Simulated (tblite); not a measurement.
**Run report: C₆H₁₁PSi, geometry relaxation**

System: C₆H₁₁PSi, SMILES C[SiH2]P1C=CCC=C1.
Method: GFN2-xTB geometry optimisation, gas phase (tblite 0.8.0).

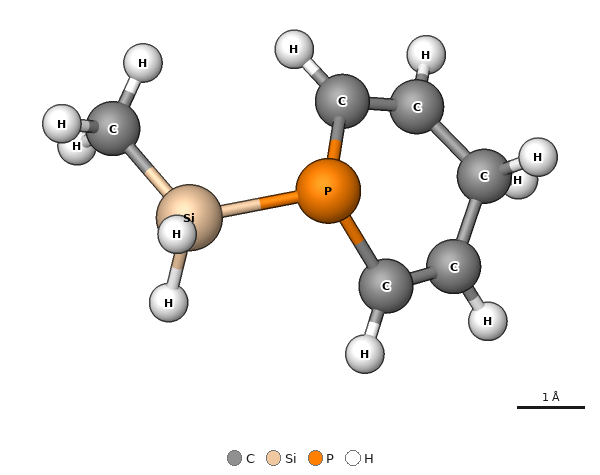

Figure 1. The structure as given in the input (ball-and-stick view, seen at a tilt). Bond lengths as drawn: C–C 1.34 to 1.47 Å, C–H 1.08 to 1.14 Å, C–P 1.85 to 1.87 Å, C–Si 1.85 Å, H–Si 1.46 to 1.49 Å and P–Si 2.17 Å.

The input
```
{"job": {"kind": "relax", "xc": "GFN2-xTB", "basis": "xTB"}, "charge": 0, "multiplicity": 1}
C      3.082100     0.851200    -0.647700
Si     2.173600    -0.755500    -0.566300
P      0.019600    -0.594600    -0.813600
C     -0.917000    -1.591900     0.428000
C     -2.122200    -1.124200     0.768200
C     -2.727800     0.091100     0.207200
C     -1.837900     1.232800    -0.058300
C     -0.582500     1.144700    -0.508900
H      2.562500     1.639600    -1.198500
H      3.393200     1.197900     0.363600
H      4.017600     0.651800    -1.224600
H      2.392900    -1.444900     0.732900
H      2.714200    -1.644000    -1.586600
H     -0.494600    -2.503400     0.860400
H     -2.680400    -1.691100     1.495000
H     -3.469400     0.458900     0.989300
H     -3.362400    -0.161600    -0.671100
H     -2.212500     2.247800     0.132000
H      0.041200     2.004600    -0.693300
```

The first line tells a small driver script what to run in tblite; the rest is the geometry in Å.

Launched with:
```bash
OMP_NUM_THREADS=1 python <driver script> task.json out
```

The program's output
```
step      E/eV     max force
  0    -615.52513    2.604
  1    -615.76973    1.168
  2    -615.84740    0.854
  3    -615.91807    0.773
  4    -616.01228    0.406
  5    -616.03288    0.340
  6    -616.05620    0.345
  7    -616.07050    0.302
  8    -616.08378    0.285
  9    -616.09160    0.221
 10    -616.09711    0.210
 11    -616.10245    0.207
 12    -616.10790    0.242
 13    -616.11232    0.188
 14    -616.11602    0.142
 15    -616.12032    0.168
 16    -616.12555    0.188
 17    -616.13025    0.160
 18    -616.13341    0.138
 19    -616.13589    0.154
 20    -616.13887    0.164
 21    -616.14232    0.173
 22    -616.14557    0.139
 23    -616.14833    0.175
 24    -616.15114    0.195
 25    -616.15468    0.160
 26    -616.15904    0.152
 27    -616.16347    0.133
 28    -616.16681    0.152
 29    -616.16872    0.126
 30    -616.16979    0.074
 31    -616.17058    0.073
 32    -616.17148    0.070
 33    -616.17271    0.108
 34    -616.17420    0.108
 35    -616.17551    0.070
 36    -616.17642    0.064
 37    -616.17714    0.068
 38    -616.17799    0.088
 39    -616.17901    0.080
 40    -616.17987    0.061
 41    -616.18046    0.068
 42    -616.18099    0.068
 43    -616.18180    0.088
 44    -616.18317    0.122
 45    -616.18514    0.135
 46    -616.18734    0.105
 47    -616.18948    0.101
 48    -616.19164    0.117
 49    -616.19460    0.135
 50    -616.19877    0.154
 51    -616.20238    0.224
 52    -616.18777    0.639
 53    -616.20716    0.145
 54    -616.20924    0.131
 55    -616.21503    0.160
 56    -616.21711    0.121
 57    -616.22030    0.083
 58    -616.22161    0.077
 59    -616.22431    0.100
 60    -616.22620    0.111
 61    -616.22781    0.102
 62    -616.22868    0.070
 63    -616.22941    0.064
 64    -616.23014    0.065
 65    -616.23058    0.065
 66    -616.23100    0.055
 67    -616.23133    0.043
 68    -616.23171    0.049
 69    -616.23218    0.049
 70    -616.23275    0.050
 71    -616.23331    0.048
 72    -616.23380    0.043
 73    -616.23416    0.031
 74    -616.23441    0.050
 75    -616.23446    0.065
 76    -616.23484    0.035
 77    -616.23511    0.042
 78    -616.23575    0.065
 79    -616.23635    0.058
 80    -616.23710    0.067
 81    -616.23778    0.058
 82    -616.23861    0.047
 83    -616.23907    0.048
 84    -616.23961    0.046
 85    -616.24008    0.060
 86    -616.24058    0.054
 87    -616.24108    0.072
 88    -616.24157    0.062
 89    -616.24211    0.051
 90    -616.24256    0.040
 91    -616.24292    0.042
 92    -616.24343    0.044
 93    -616.24387    0.046
 94    -616.24427    0.042
 95    -616.24463    0.039
 96    -616.24501    0.032
 97    -616.24543    0.035
 98    -616.24583    0.035
 99    -616.24614    0.032
100    -616.24638    0.035
101    -616.24659    0.036
102    -616.24678    0.029
103    -616.24698    0.031
104    -616.24719    0.034
105    -616.24744    0.039
106    -616.24772    0.036
107    -616.24798    0.031
108    -616.24820    0.032
109    -616.24840    0.047
110    -616.24862    0.035
111    -616.24880    0.045
112    -616.24896    0.030
113    -616.24906    0.020
114    -616.24917    0.020
115    -616.24927    0.021
116    -616.24940    0.023
117    -616.24952    0.024
118    -616.24967    0.026
119    -616.24986    0.029
120    -616.25005    0.024
121    -616.25018    0.031
122    -616.25032    0.024
123    -616.25050    0.032
124    -616.25076    0.031
125    -616.25095    0.033
126    -616.25111    0.023
127    -616.25121    0.018
128    -616.25129    0.021
129    -616.25139    0.020
130    -616.25149    0.020
131    -616.25163    0.025
132    -616.25178    0.032
133    -616.25194    0.026
134    -616.25205    0.019
135    -616.25213    0.017
136    -616.25220    0.023
137    -616.25225    0.021
138    -616.25230    0.025
139    -616.25233    0.016
140    -616.25236    0.014
141    -616.25241    0.018
142    -616.25245    0.018
143    -616.25252    0.018
144    -616.25258    0.016
145    -616.25263    0.016
146    -616.25266    0.017
147    -616.25271    0.018
148    -616.25279    0.022
149    -616.25292    0.026
150    -616.25307    0.023
151    -616.25322    0.022
152    -616.25337    0.026
153    -616.25358    0.029
154    -616.25390    0.041
155    -616.25424    0.045
156    -616.25448    0.035
157    -616.25449    0.032
158    -616.25463    0.022
159    -616.25466    0.017
160    -616.25470    0.011
161    -616.25472    0.010
162    -616.25473    0.008
```

Trajectory as extended XYZ (Å, eV, eV/Å), 6 of the 163 frames kept, from step=0 to step=162
```
19
Properties=species:S:1:pos:R:3:forces:R:3 step=0 energy=-615.52513
C     3.0821    0.8512   -0.6477    1.5770   0.9000  -0.1180
Si    2.1736   -0.7555   -0.5663    0.0160  -1.1090   1.1870
P     0.0196   -0.5946   -0.8136   -1.4510   0.2630  -0.7530
C    -0.9170   -1.5919    0.4280    0.3710   1.0790  -0.1290
C    -2.1222   -1.1242    0.7682    1.1770  -1.0920   0.0090
C    -2.7278    0.0911    0.2072   -2.2820   0.6970   1.0420
C    -1.8379    1.2328   -0.0583    1.1350   1.1860  -0.4690
C    -0.5825    1.1447   -0.5089   -0.2530  -1.6860   0.5590
H     2.5625    1.6396   -1.1985    0.0640  -0.1190   0.3750
H     3.3932    1.1979    0.3636   -0.3430  -0.0210  -0.8740
H     4.0176    0.6518   -1.2246   -0.5480   0.3380   0.5250
H     2.3929   -1.4449    0.7329    0.1860   0.1200  -0.1580
H     2.7142   -1.6440   -1.5866   -0.1080  -0.1540  -0.2520
H    -0.4946   -2.5034    0.8604   -0.0310   0.4730  -0.3530
H    -2.6804   -1.6911    1.4950   -0.3150   0.0530   0.0760
H    -3.4694    0.4589    0.9893    0.4510  -0.3300  -0.7520
H    -3.3624   -0.1616   -0.6711    0.4370   0.1100   0.1520
H    -2.2125    2.2478    0.1320   -0.1570  -0.5090  -0.0270
H     0.0412    2.0046   -0.6933    0.0730  -0.1990  -0.0410
19
Properties=species:S:1:pos:R:3:forces:R:3 step=32 energy=-616.17148
C     3.0058    0.8474   -0.6336    0.0190   0.0400   0.0010
Si    2.0479   -0.7907   -0.4972    0.0070   0.0270   0.0520
P    -0.1059   -0.6245   -1.1264   -0.0460   0.0310   0.0420
C    -0.8777   -1.5180    0.2448   -0.0090   0.0040  -0.0160
C    -2.0144   -1.0978    0.7863    0.0100  -0.0110  -0.0480
C    -2.7258    0.1221    0.2709    0.0360   0.0060   0.0030
C    -1.7522    1.2411    0.0248    0.0210  -0.0250  -0.0270
C    -0.5814    1.0302   -0.5657   -0.0080  -0.0120  -0.0030
H     2.4952    1.5927   -1.2347   -0.0290  -0.0260  -0.0470
H     3.1738    1.2771    0.3488   -0.0100   0.0380   0.0110
H     3.9771    0.6763   -1.0845    0.0240  -0.0040   0.0010
H     2.2412   -1.2968    0.8704   -0.0360  -0.0220   0.0110
H     2.5992   -1.7798   -1.4305    0.0130  -0.0380  -0.0290
H    -0.3767   -2.4183    0.5745   -0.0190   0.0280   0.0120
H    -2.4660   -1.6180    1.6214    0.0250   0.0210  -0.0430
H    -3.5124    0.4359    0.9578    0.0190  -0.0060   0.0060
H    -3.1938   -0.1397   -0.6878   -0.0270   0.0260   0.0410
H    -2.0440    2.2296    0.3568    0.0270  -0.0500  -0.0100
H     0.1002    1.8404   -0.7886   -0.0180  -0.0290   0.0420
19
Properties=species:S:1:pos:R:3:forces:R:3 step=65 energy=-616.23058
C     2.9257    0.8738   -0.7207    0.0110   0.0540  -0.0020
Si    2.0620   -0.7826   -0.3690   -0.0010   0.0240  -0.0050
P    -0.0339   -0.6181   -1.1728   -0.0190  -0.0180  -0.0210
C    -0.9249   -1.5934    0.0557    0.0050   0.0000  -0.0070
C    -2.0315   -1.1671    0.6501   -0.0050   0.0150   0.0140
C    -2.6651    0.1659    0.3796   -0.0310  -0.0070   0.0020
C    -1.6459    1.2298    0.0993   -0.0260  -0.0050  -0.0030
C    -0.5038    1.0039   -0.5358    0.0040   0.0110  -0.0040
H     2.6417    1.2600   -1.6976    0.0310  -0.0160   0.0370
H     2.6601    1.6216    0.0241    0.0270  -0.0300  -0.0510
H     4.0058    0.7662   -0.7081   -0.0250  -0.0120   0.0080
H     2.1874   -1.0954    1.0622   -0.0200  -0.0010   0.0040
H     2.6847   -1.8659   -1.1420   -0.0100  -0.0010   0.0110
H    -0.5216   -2.5760    0.2603    0.0210  -0.0010   0.0060
H    -2.5253   -1.7848    1.3890   -0.0110  -0.0140  -0.0100
H    -3.2918    0.4606    1.2252    0.0210  -0.0040  -0.0010
H    -3.3262    0.0743   -0.4931    0.0020  -0.0080   0.0150
H    -1.8892    2.2250    0.4489    0.0060  -0.0050   0.0100
H     0.1819    1.8118   -0.7476    0.0190   0.0200  -0.0010
19
Properties=species:S:1:pos:R:3:forces:R:3 step=97 energy=-616.24543
C     3.0302    0.8433   -0.7768    0.0020  -0.0090  -0.0140
Si    2.0039   -0.6928   -0.3253    0.0000   0.0100  -0.0040
P    -0.0500   -0.5440   -1.2410    0.0070   0.0270  -0.0070
C    -0.9337   -1.5903   -0.0664    0.0250  -0.0100  -0.0070
C    -2.0206   -1.2114    0.5922    0.0250  -0.0090  -0.0090
C    -2.6639    0.1367    0.4653    0.0180  -0.0050  -0.0030
C    -1.6812    1.2219    0.1390    0.0050  -0.0010   0.0110
C    -0.5616    1.0426   -0.5497   -0.0250   0.0170  -0.0160
H     3.0043    1.0406   -1.8453   -0.0170  -0.0150   0.0220
H     2.6765    1.7339   -0.2653   -0.0200  -0.0110  -0.0040
H     4.0669    0.6958   -0.4928    0.0070  -0.0040  -0.0120
H     1.9872   -0.8432    1.1367    0.0120   0.0040   0.0330
H     2.6136   -1.8954   -0.9096   -0.0130  -0.0030  -0.0020
H    -0.5316   -2.5878    0.0513    0.0090  -0.0180   0.0060
H    -2.4998   -1.8955    1.2815   -0.0040  -0.0010  -0.0040
H    -3.1842    0.3816    1.3951   -0.0120   0.0080  -0.0010
H    -3.4261    0.0888   -0.3243    0.0000   0.0350   0.0050
H    -1.9272    2.2060    0.5199   -0.0150  -0.0110  -0.0130
H     0.0877    1.8785   -0.7768   -0.0030  -0.0040   0.0170
19
Properties=species:S:1:pos:R:3:forces:R:3 step=130 energy=-616.25149
C     3.0900    0.7852   -0.8438    0.0000   0.0050  -0.0150
Si    1.9892   -0.6308   -0.2193    0.0030   0.0090   0.0090
P    -0.0079   -0.4448   -1.2452    0.0070   0.0060  -0.0110
C    -0.9286   -1.5734   -0.1847    0.0070   0.0030   0.0040
C    -2.0186   -1.2483    0.4969    0.0180  -0.0040   0.0020
C    -2.6522    0.1087    0.5237    0.0040   0.0020  -0.0020
C    -1.7094    1.2232    0.1852   -0.0070   0.0050  -0.0030
C    -0.5901    1.1002   -0.5160    0.0010  -0.0100   0.0060
H     3.1430    0.7856   -1.9289    0.0020  -0.0010   0.0030
H     2.7089    1.7535   -0.5328    0.0080   0.0070   0.0070
H     4.1009    0.6899   -0.4611   -0.0110  -0.0100  -0.0030
H     1.9338   -0.6055    1.2508   -0.0050   0.0160   0.0020
H     2.5405   -1.9295   -0.6299   -0.0120   0.0000  -0.0100
H    -0.5433   -2.5846   -0.1590   -0.0020  -0.0160   0.0020
H    -2.5124   -1.9979    1.1033   -0.0170  -0.0070   0.0040
H    -3.0765    0.2868    1.5175   -0.0020   0.0030  -0.0030
H    -3.4960    0.1254   -0.1801    0.0050   0.0040  -0.0060
H    -1.9991    2.1958    0.5655    0.0060   0.0040   0.0020
H     0.0181    1.9696   -0.7344   -0.0040  -0.0150   0.0120
19
Properties=species:S:1:pos:R:3:forces:R:3 step=162 energy=-616.25473
C     3.1204    0.7631   -0.8972    0.0010   0.0000  -0.0010
Si    1.9936   -0.5888   -0.1818    0.0010   0.0000  -0.0020
P     0.0003   -0.4186   -1.2139   -0.0020  -0.0040   0.0020
C    -0.9215   -1.5685   -0.1757    0.0000   0.0030   0.0020
C    -2.0329   -1.2585    0.4785    0.0010  -0.0020   0.0000
C    -2.6820    0.0926    0.4844    0.0020  -0.0070   0.0000
C    -1.7263    1.2162    0.2194   -0.0020   0.0000   0.0010
C    -0.5894    1.1083   -0.4550   -0.0030   0.0020   0.0020
H     3.0600    0.7916   -1.9814    0.0000  -0.0050   0.0000
H     2.8480    1.7467   -0.5251    0.0010  -0.0020  -0.0050
H     4.1555    0.5843   -0.6259   -0.0030   0.0010   0.0040
H     1.9459   -0.4646    1.2833    0.0010  -0.0030   0.0020
H     2.5077   -1.9243   -0.5149    0.0010   0.0020  -0.0030
H    -0.5232   -2.5749   -0.1435   -0.0020   0.0060   0.0000
H    -2.5356   -2.0135    1.0712    0.0040   0.0030   0.0000
H    -3.1698    0.2543    1.4510   -0.0030  -0.0020  -0.0070
H    -3.4771    0.1121   -0.2737    0.0010   0.0000   0.0000
H    -2.0182    2.1750    0.6308    0.0010   0.0040   0.0020
H     0.0348    1.9768   -0.6229    0.0020   0.0010   0.0030
```

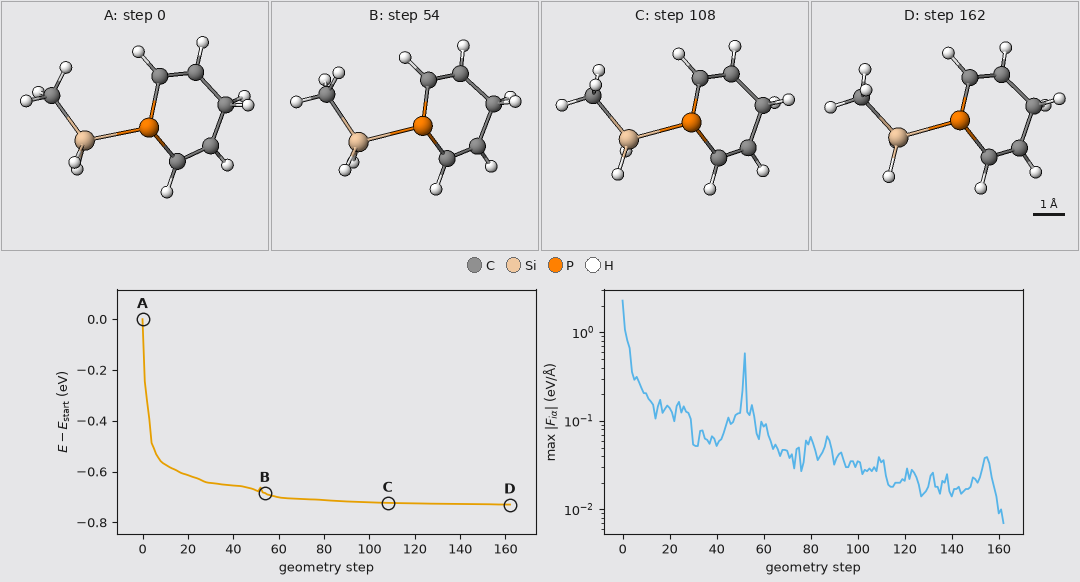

Figure 2. Frames of the relaxation (ball-and-stick view, seen at a tilt) above the curves, on which the letters mark them (steps are counted from 0).

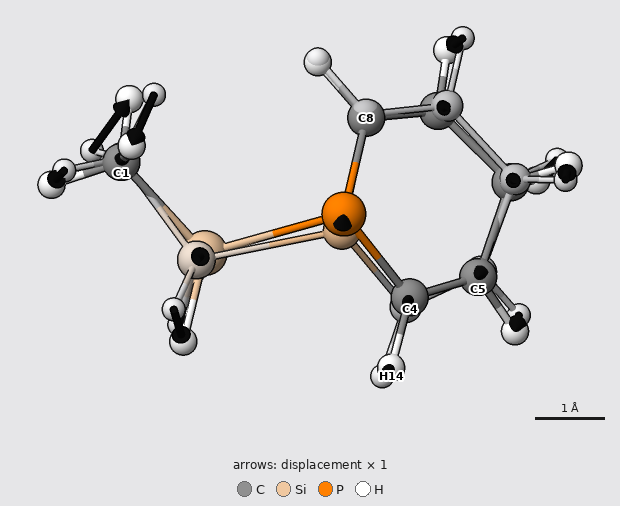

Figure 3. Start (faint) and end (solid) with the displacements as black arrows, at true length (ball-and-stick view, seen at a tilt). The two geometries are laid on each other by the best rigid fit. The largest move after the best rigid fit is that of H9, 1.27 Å. Largest moves by element: H 1.27 Å, C 0.60 Å, Si 0.47 Å, P 0.43 Å. Distances before and after: Si2–P3 2.174 → 2.251 Å, P3–C8 1.866 → 1.804 Å, C1–Si2 1.848 → 1.900 Å, P3–C4 1.848 → 1.803 Å. Among the angles that change: Si2–P3–C4 112.7° → 98.1°, Si2–P3–C8 111.7° → 99.2°, P3–C8–C7 114.8° → 124.3°. Over 162 geometry steps the energy falls by 0.730 eV. Largest force component: 2.3 eV/Å at the start, 0.007 eV/Å at the end. (Atoms are counted from 1 in the order of the input.)

Results in brief

```json
{"quantity": "outcome", "value": "converged"}
{"quantity": "total energy", "value": "−616.2547 eV"}
{"quantity": "hardware", "value": "1 CPU thread, shared host"}
{"quantity": "wall time", "value": "1.2 s"}
{"quantity": "peak memory", "value": "0.18 GiB"}
```

Hardware: one thread of Arm Neoverse V2. The machine was shared with other jobs.
